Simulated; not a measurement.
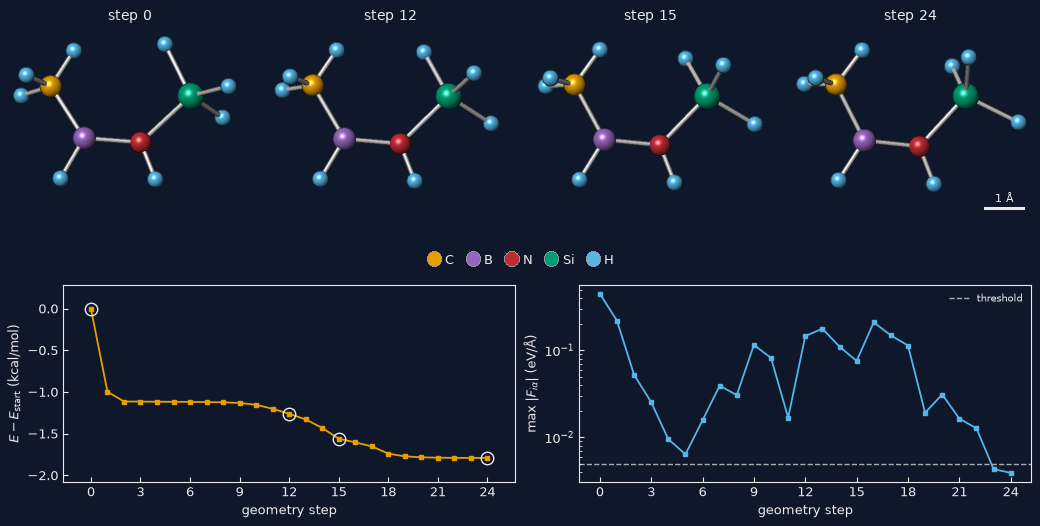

Frames of a relaxation of CH8BNSi, marked on the history of the run. The picture is a ball-and-stick view, seen at a tilt.

The start comes from PBE-D4/def2-SVP.

The calculation used RKS PBE0-D4/def2-TZVP.

The input:
```yaml
crystal:
  periodic: [false, false, false]
  atoms:
    - {symbol: C, position_ang: [-0.826880, 1.554596, -0.080436]}
    - {symbol: B, position_ang: [0.222677, 0.817462, 0.835080]}
    - {symbol: N, position_ang: [0.714510, -0.498472, 0.619927]}
    - {symbol: Si, position_ang: [0.369971, -1.701641, -0.634148]}
    - {symbol: H, position_ang: [-1.705772, 1.849069, 0.534563]}
    - {symbol: H, position_ang: [-1.195786, 0.993810, -0.961388]}
    - {symbol: H, position_ang: [-0.394166, 2.514949, -0.437095]}
    - {symbol: H, position_ang: [0.668077, 1.399937, 1.816405]}
    - {symbol: H, position_ang: [1.396058, -0.812299, 1.320079]}
    - {symbol: H, position_ang: [-0.664251, -1.165017, -1.574497]}
    - {symbol: H, position_ang: [-0.130767, -2.974401, -0.004403]}
    - {symbol: H, position_ang: [1.623428, -2.033092, -1.399986]}
basis:
  gaussian: {orbitals: def2-TZVP}
hamiltonian: {xc: pbe0, dispersion: d4}
relax: {f_tol: 0.005, max_steps: 150}
```

Run as
```bash
dft run in.yaml --threads 2 --pin off --events-out ev --progress --plain --max-ram 4352MiB
```

Q: Describe the path.

A: The atom that moves furthest after the best rigid fit is H12 (1.24 Å). By element the largest moves are H 1.24 Å, C 0.28 Å, N 0.25 Å, Si 0.15 Å, B 0.10 Å. Among the contacts that change: N3–Si4 1.772 → 1.744 Å, B2–H8 1.225 → 1.203 Å, Si4–H11 1.506 → 1.486 Å, N3–H9 1.026 → 1.009 Å. Bond angles that change, for instance: B2–N3–Si4 132.0° → 127.3°, N3–Si4–H11 110.0° → 107.1°, C1–B2–N3 125.1° → 122.4°. Among other motions, groups turn about N3–Si4 by about 60°. Over 24 geometry steps the energy falls by 1.79 kcal/mol. The largest force component goes from 0.45 to 0.0039 eV/Å. The run took 87 s on 2 threads of Arm Neoverse V2 (shared host). From step 0 to 12: H12 moves most (0.49 Å), energy −1.26 kcal/mol. From step 12 to 15: H12 moves most (0.33 Å), energy −0.30 kcal/mol. From step 15 to 24: H12 moves most (0.41 Å), energy −0.23 kcal/mol.

```
step  E − E(0), kcal/mol  largest force component, eV/Å
   0                0.00                         0.4477
   1               -1.00                         0.2195
   2               -1.11                         0.0523
   3               -1.12                         0.0254
   4               -1.12                         0.0095
   5               -1.12                         0.0064
   6               -1.12                         0.0157
   7               -1.12                         0.0392
   8               -1.12                         0.0306
   9               -1.13                         0.1156
  10               -1.15                         0.0818
  11               -1.20                         0.0168
  12               -1.26                         0.1458
  13               -1.33                         0.1774
  14               -1.43                         0.1103
  15               -1.56                         0.0755
  16               -1.60                         0.2101
  17               -1.65                         0.1487
  18               -1.74                         0.1135
  19               -1.77                         0.0192
  20               -1.78                         0.0311
  21               -1.79                         0.0164
  22               -1.79                         0.0127
  23               -1.79                         0.0043
  24               -1.79                         0.0039
```
